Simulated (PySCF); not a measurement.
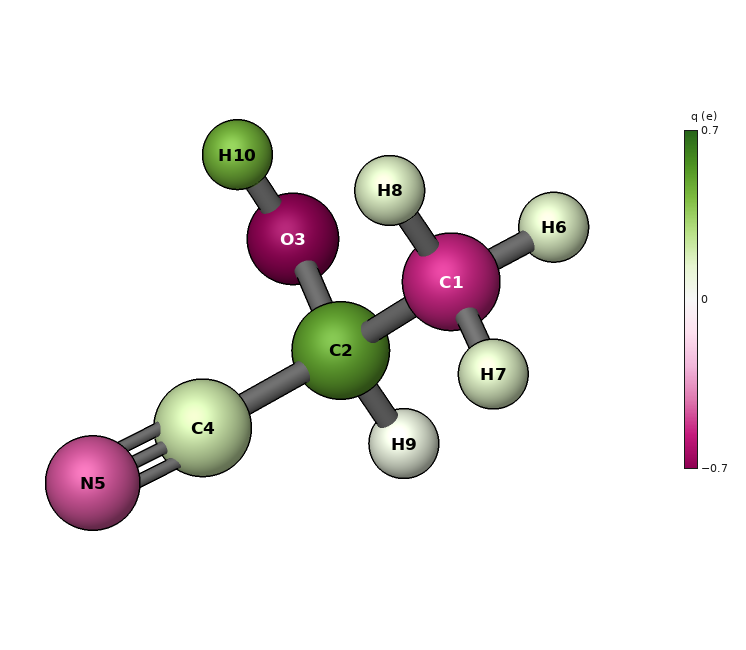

Atoms are coloured by their ESP-fitted charges. Computed geometry: PBE0-D3(BJ)/def2-SVP optimisation. No frequency run is at hand to confirm it as a minimum. Method: PBE0/pcSseg-1 in chloroform (IEF-PCM) (PySCF 2.14.0).

Which atom carries the highest charge (most positive or least negative)?

Answer. C2 (0.50 e).

And the lowest?

Answer. O3 (−0.69 e).

List the ESP-fitted charges.

```json
{"atom": "C1", "value (e)": "−0.54"}
{"atom": "C2", "value (e)": "0.50"}
{"atom": "O3", "value (e)": "−0.69"}
{"atom": "C4", "value (e)": "0.21"}
{"atom": "N5", "value (e)": "−0.47"}
{"atom": "H6", "value (e)": "0.16"}
{"atom": "H7", "value (e)": "0.15"}
{"atom": "H8", "value (e)": "0.16"}
{"atom": "H9", "value (e)": "0.07"}
{"atom": "H10", "value (e)": "0.45"}
```

Time and hardware: the PBE0/pcSseg-1 NMR shielding run behind this (10 atoms in its input) took 10 s of wall time on one thread (processor not recorded).
